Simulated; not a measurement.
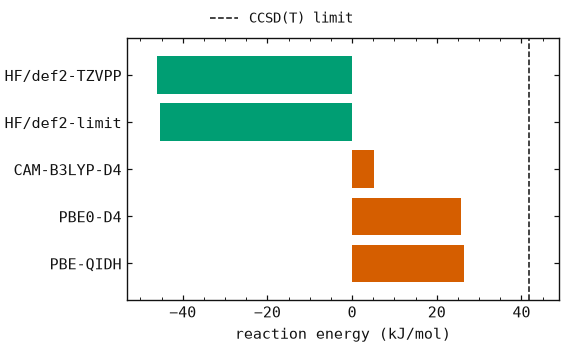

Electronic reaction energy of CH₈BInSi ([SiH3]B[CH2][InH2]) + H₂ ([H][H]) → InH₃ ([InH3]) + CH₇BSi (CB[SiH3]) (SMILES in brackets) at several levels (functionals in def2-TZVPP unless a basis is named), isolated molecules at PBE0-D4 triple-zeta geometries, minima by their frequencies, no zero-point or thermal terms. The line is frozen-core CCSD(T) at the basis limit (MP2 extrapolated from triple and quadruple zeta, plus CCSD(T) less MP2 in a smaller set). PBE-QIDH holds a correlation term that converges slowly with the basis, so part of the distance to the limit is basis error. No dispersion term is added to PBE-QIDH. Core potentials past Kr. The limit lies 10.6 kJ/mol from CCSD(T)/def2-TZVPP, so the line itself is uncertain by a part of that.

> Which level comes closest to the line (CCSD(T) limit), and which misses most?

Closest PBE-QIDH (26.4 kJ/mol), against 41.8 kJ/mol; farthest HF/def2-TZVPP (−46.1 kJ/mol).

> What range do the values span, the line included?

From −46.1 kJ/mol (HF/def2-TZVPP) to 41.8 kJ/mol (CCSD(T) limit).

Caveats: outer-core shells are correlated without core-valence functions, which makes the correlated values less sure; spin-orbit coupling is left out, and with In it can shift these values; one conformer of each flexible molecule.
